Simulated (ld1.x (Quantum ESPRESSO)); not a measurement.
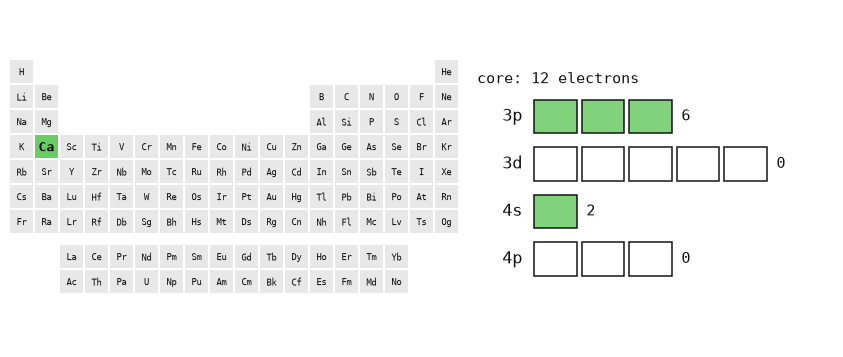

Fig. 1: Left, the place of calcium in the periodic table; right, the valence shells of the reference configuration: a box for each of the 2l + 1 orbitals, shaded by the share of the shell that is filled, with the electron count at the right.

## Pseudopotential generation, with input and output: Ca

- system: calcium (Ca, Z = 20), core [Ne] 3s2, reference valence 3p6 3d0 4s2 4p0, valence charge 8.
- method: PAW potential, PBE, scalar-relativistic, made with ld1.x (Quantum ESPRESSO) 7.5

**Input**
```
 &input
   title='Ca', zed=20., rel=1, dft='PBE', iswitch=3,
   config='[Ar] 3d0 4s2 4p0',
   nld=3, rlderiv=2.85, eminld=-4.0, emaxld=5.0, deld=0.02
 /
 &inputp
   pseudotype=3, lpaw=.true., tm=.true., lloc=-2, rcloc=2.05,
   nlcc=.true., new_core_ps=.true., rcore=1.10,
   which_augfun='PSQ', rmatch_augfun_nc=.true.,
   file_pseudopw='Ca.UPF', file_wfcaegen='ae.wfc', file_wfcncgen='nc.wfc', file_beta='beta', file_chi='chi', file_wfcusgen='us.wfc'
 /
6
4S  1  0   2.00   0.00  2.10  2.45  0.0
4S  1  0   0.00   1.45  2.10  2.45  0.0
3P  2  1   6.00   0.00  2.20  2.60  0.0
4P  3  1   0.00   0.00  2.20  2.60  0.0
3D  3  2   0.00   0.00  1.85  2.30  0.0
3D  3  2   0.00   0.90  1.85  2.30  0.0
 &test
   configts(1)='3p6 3d0 4s2 4p0'
 /
```

Command:
```bash
ld1.x < Ca.in > Ca.out
```

**The program's output**
```
     Program LD1 v.7.5
     --------------------------- All-electron run ----------------------------

     Ca
     scalar relativistic calculation

     atomic number is 20.00
     dft =PBE   lsd =0 sic =0 latt =0  beta=0.20 tr2=1.0E-14
     Exchange-correlation= PBE
                           (   1   4   3   4   0   0   0)
     mesh =1169 r(mesh) =  99.90979 a.u. xmin = -7.00 dx = 0.01250
     1 Ry =  13.60569312 eV, c = 137.03599908

     n l     nl                  e(Ry)          e(Ha)          e(eV)
     1 0     1S 1( 2.00)      -290.2763      -145.1381     -3949.4098
     2 0     2S 1( 2.00)       -30.4557       -15.2279      -414.3711
     2 1     2P 1( 6.00)       -24.6029       -12.3014      -334.7390
     3 0     3S 1( 2.00)        -3.4612        -1.7306       -47.0917
     3 1     3P 1( 6.00)        -2.0586        -1.0293       -28.0081
     3 2     3D 1( 0.00)        -0.1431        -0.0715        -1.9466
     4 0     4S 1( 2.00)        -0.2768        -0.1384        -3.7662
     4 1     4P 1( 0.00)        -0.1031        -0.0515        -1.4026

     final scf error:  2.2E-15 reached in  24 iterations

     Etot =   -1360.652303 Ry,    -680.326152 Ha,  -18512.617684 eV

     Ekin =    1369.896479 Ry,     684.948239 Ha,   18638.391102 eV
     Encl =   -3231.492647 Ry,   -1615.746324 Ha,  -43966.697284 eV
     Eh   =     572.906199 Ry,     286.453100 Ha,    7794.785934 eV
     Exc  =     -71.962334 Ry,     -35.981167 Ha,    -979.097437 eV

     normalization and overlap integrals

     s(1S/1S) =  1.000000  <r> =   0.0768  <r2> =    0.0079  r(max) =   0.0500
     s(2S/2S) =  1.000000  <r> =   0.3643  <r2> =    0.1572  r(max) =   0.2987
     s(2P/2P) =  1.000000  <r> =   0.3278  <r2> =    0.1330  r(max) =   0.2477
     s(3S/3S) =  1.000000  <r> =   1.1560  <r2> =    1.5427  r(max) =   0.9918
     s(3P/3P) =  1.000000  <r> =   1.2711  <r2> =    1.9075  r(max) =   1.0427
     s(3D/3D) =  1.000000  <r> =   2.3741  <r2> =    7.9611  r(max) =   1.2735
     s(4S/4S) =  1.000000  <r> =   4.0202  <r2> =   18.5504  r(max) =   3.4187
     s(4P/4P) =  1.000000  <r> =   5.4077  <r2> =   34.0718  r(max) =   4.3897

     ------------------------ End of All-electron run ------------------------

     --------------------- Generating PAW atomic setup --------------------

      Generating local potential from pseudized AE potential:
      Matching radius rcloc =   2.0500
      Enforcing V''(0)=0 (lloc=-2)

      Local pseudo, rcloc= 2.074 Estimated cut-off energy=     7.36 Ry

      Computing core charge for nlcc:

       r > 1.11 : true rho core
      Core charge pseudized with two Bessel functions
      Integrated core pseudo-charge :   2.70
      Wfc-us  4S rcutus= 2.470  Estimated cut-off energy=    19.38 Ry
      Wfc-us  4S rcutus= 2.470  Estimated cut-off energy=     8.64 Ry
      Wfc-us  3P rcutus= 2.597  Estimated cut-off energy=    12.90 Ry
      Wfc-us  4P rcutus= 2.597  Estimated cut-off energy=    24.51 Ry
      Wfc-us  3D rcutus= 2.292  Estimated cut-off energy=    21.67 Ry
      Wfc-us  3D rcutus= 2.292  Estimated cut-off energy=    36.93 Ry

     Required augmentation: PSQ   radius:    2.600000

     Q pseudized with Bessel functions
     Expected ecutrho=     122.4502 due to l1=  2   l2=  2

     Estimated PAW energy = -107.000088 Ryd

     The PAW screened D coefficients
    -0.19076    -0.35087     0.00000     0.00000     0.00000     0.00000
    -0.35087     0.34580     0.00000     0.00000     0.00000     0.00000
     0.00000     0.00000    -1.91896    -0.23034     0.00000     0.00000
     0.00000     0.00000    -0.23034    -0.72156     0.00000     0.00000
     0.00000     0.00000     0.00000     0.00000    -0.55830    -0.46462
     0.00000     0.00000     0.00000     0.00000    -0.46462    -0.64445

     The PAW descreened D coefficients (US)
    -1.63223     0.08259     0.00000     0.00000     0.00000     0.00000
     0.08259     0.56606     0.00000     0.00000     0.00000     0.00000
     0.00000     0.00000     0.50654    -0.57753     0.00000     0.00000
     0.00000     0.00000    -0.57753    -1.77055     0.00000     0.00000
     0.00000     0.00000     0.00000     0.00000     0.29647     0.20230
     0.00000     0.00000     0.00000     0.00000     0.20230    -0.20980

     ------------------- End of pseudopotential generation -------------------

     --------------------------- All-electron run ----------------------------

     Ca
     scalar relativistic calculation

     atomic number is 20.00
     dft = SLA  PW   PBX  PBC   lsd =0 sic =0 latt =0  beta=0.20 tr2=1.0E-14
     Exchange-correlation=  SLA  PW   PBX  PBC
                           (   1   4   3   4   0   0   0)
     mesh =1169 r(mesh) =  99.90979 a.u. xmin = -7.00 dx = 0.01250
     1 Ry =  13.60569312 eV, c = 137.03599908

     n l     nl                  e(Ry)          e(Ha)          e(eV)
     1 0     1S 1( 2.00)      -290.2763      -145.1381     -3949.4098
     2 0     2S 1( 2.00)       -30.4557       -15.2279      -414.3711
     2 1     2P 1( 6.00)       -24.6029       -12.3014      -334.7390
     3 0     3S 1( 2.00)        -3.4612        -1.7306       -47.0917
     3 1     3P 1( 6.00)        -2.0586        -1.0293       -28.0081
     3 2     3D 1( 0.00)        -0.1431        -0.0715        -1.9466
     4 0     4S 1( 2.00)        -0.2768        -0.1384        -3.7662
     4 1     4P 1( 0.00)        -0.1031        -0.0515        -1.4026

     final scf error:  2.2E-15 reached in  24 iterations

     Etot =   -1360.652303 Ry,    -680.326152 Ha,  -18512.617684 eV

     Ekin =    1369.896479 Ry,     684.948239 Ha,   18638.391102 eV
     Encl =   -3231.492647 Ry,   -1615.746324 Ha,  -43966.697284 eV
     Eh   =     572.906199 Ry,     286.453100 Ha,    7794.785934 eV
     Exc  =     -71.962334 Ry,     -35.981167 Ha,    -979.097437 eV

     normalization and overlap integrals

     s(1S/1S) =  1.000000  <r> =   0.0768  <r2> =    0.0079  r(max) =   0.0500
     s(2S/2S) =  1.000000  <r> =   0.3643  <r2> =    0.1572  r(max) =   0.2987
     s(2P/2P) =  1.000000  <r> =   0.3278  <r2> =    0.1330  r(max) =   0.2477
     s(3S/3S) =  1.000000  <r> =   1.1560  <r2> =    1.5427  r(max) =   0.9918
     s(3P/3P) =  1.000000  <r> =   1.2711  <r2> =    1.9075  r(max) =   1.0427
     s(3D/3D) =  1.000000  <r> =   2.3741  <r2> =    7.9611  r(max) =   1.2735
     s(4S/4S) =  1.000000  <r> =   4.0202  <r2> =   18.5504  r(max) =   3.4187
     s(4P/4P) =  1.000000  <r> =   5.4077  <r2> =   34.0718  r(max) =   4.3897

     ------------------------ End of All-electron run ------------------------

     Computing logarithmic derivative in   2.85205

       Warning: n=1, l=0 expected 0 nodes, found 1
       Setting wfc to zero for this iteration
       (This warning will only be printed once per wavefunction)

       Zero norm: self consistency problem; state:  3 (l=  0, j=0.0)

       Warning: n=2, l=1 expected 0 nodes, found 1
       Setting wfc to zero for this iteration
       (This warning will only be printed once per wavefunction)

       Zero norm: self consistency problem; state:  1 (l=  1, j=0.0)
       Zero norm: self consistency problem; state:  3 (l=  0, j=0.0)
       Zero norm: self consistency problem; state:  3 (l=  0, j=0.0)
       Zero norm: self consistency problem; state:  3 (l=  0, j=0.0)
       Zero norm: self consistency problem; state:  3 (l=  0, j=0.0)
       Zero norm: self consistency problem; state:  1 (l=  1, j=0.0)
       Zero norm: self consistency problem; state:  3 (l=  0, j=0.0)
       Zero norm: self consistency problem; state:  1 (l=  1, j=0.0)
       Zero norm: self consistency problem; state:  3 (l=  0, j=0.0)
       Zero norm: self consistency problem; state:  1 (l=  1, j=0.0)
       Zero norm: self consistency problem; state:  3 (l=  0, j=0.0)
       Zero norm: self consistency problem; state:  1 (l=  1, j=0.0)

 %%%%%%%%%%%%%%%%%%%%%%%%%%%%%%%%%%%%%%%%%%%%%%%%%%%%%%%%%%%%%%%%%%%%%%%%%%%%%%
     Error in routine new_paw_hamiltonian (1):
     negative rho
 %%%%%%%%%%%%%%%%%%%%%%%%%%%%%%%%%%%%%%%%%%%%%%%%%%%%%%%%%%%%%%%%%%%%%%%%%%%%%%

     stopping ...
```

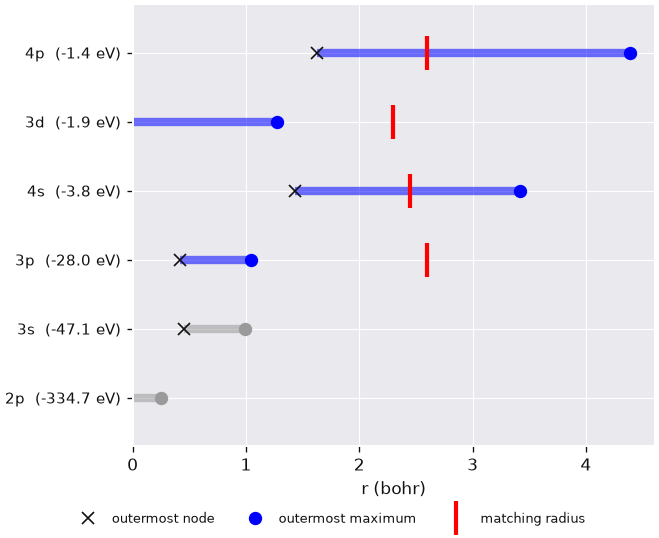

Fig. 2: Outer shells of the all-electron reference atom: each bar runs from the outermost node (or the nucleus) to the outermost maximum of u(r); the tick is the radius chosen for the pseudo-wave. Shells without a tick have no pseudo-wave of their own. Levels, nodes and maxima are from ld1.x, scalar-relativistic.

- Radii against the shells: 3p: 2.60 bohr, outside the maximum; 4s: 2.45 bohr, between node and maximum; 3d: 2.30 bohr, outside the maximum; 4p: 2.60 bohr, between node and maximum.

**What the run reported**

```tsv
quantity	value
outcome	ended with an error
hardware	1 CPU thread, shared host
wall time	0.53 s
```

**What went wrong**

The generator stopped with the message “new_paw_hamiltonian: negative rho”. In words: the spherical valence density built from the smooth waves and the augmentation charge turned negative at some radius.
